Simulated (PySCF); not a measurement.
```yaml
atoms:
  - { symbol: N, position_ang: [0.7903, 2.9186, -1.4384] }
  - { symbol: C, position_ang: [0.9074, 1.8152, -1.1493] }
  - { symbol: Si, position_ang: [1.0582, 0.0130, -0.6333] }
  - { symbol: N, position_ang: [1.7042, -0.1679, 0.9464] }
  - { symbol: Si, position_ang: [-1.0859, -0.9143, -0.6084] }
  - { symbol: C, position_ang: [-2.0252, -0.2630, 0.8361] }
  - { symbol: F, position_ang: [-1.5585, -0.4851, 2.0860] }
  - { symbol: H, position_ang: [2.0701, -0.5208, -1.5518] }
  - { symbol: H, position_ang: [1.1074, -0.1427, 1.7571] }
  - { symbol: H, position_ang: [2.6247, 0.1688, 1.1780] }
  - { symbol: H, position_ang: [-1.8777, -0.5723, -1.7895] }
  - { symbol: H, position_ang: [-0.9528, -2.3723, -0.4962] }
  - { symbol: H, position_ang: [-2.7665, 0.5232, 0.8456] }
```

Geometry: GFN2-xTB.

Method: UKS B3LYP, pcH-1 on C F H N Si, non-relativistic, mean-field spin-orbit, GIAO in PySCF 2.14.0, density-fitted response routines.

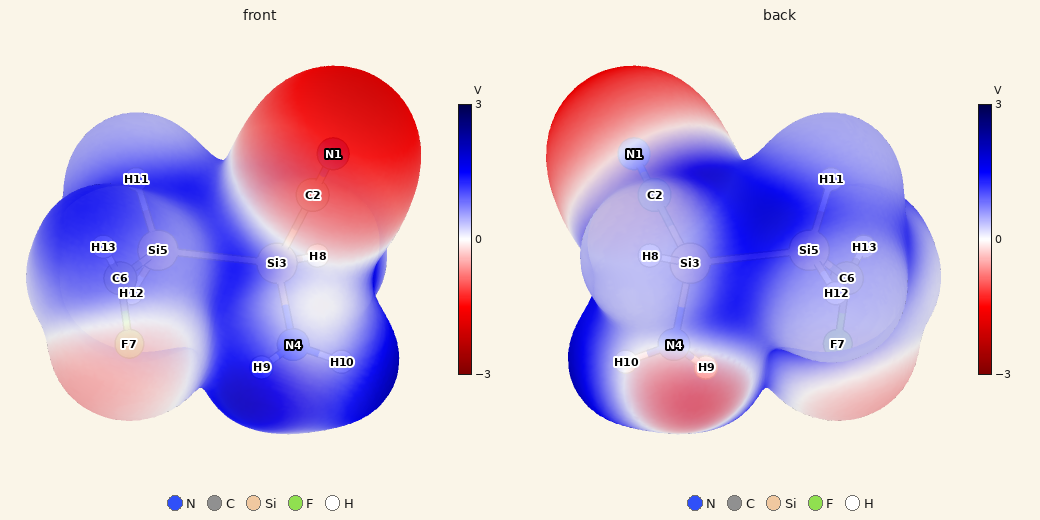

C₂H₆FN₂Si₂ (doublet). The electrostatic potential painted on the density surface at 0.002 e/bohr³, seen from the front and from behind; the colour scale runs from red (negative) to blue (positive).

**Where is the surface potential most negative and most positive?**

The most negative region (about −1.9 V) lies over N1, the most positive (about +2.0 V) over H10. N1 is a likely acceptor of a hydrogen bond.

Cost: the PySCF run behind this (13 atoms in its input) took 75 s of wall time on one thread of Arm Neoverse V1, with a peak memory of 0.9 GiB. The host was shared with other jobs, which can slow a run.
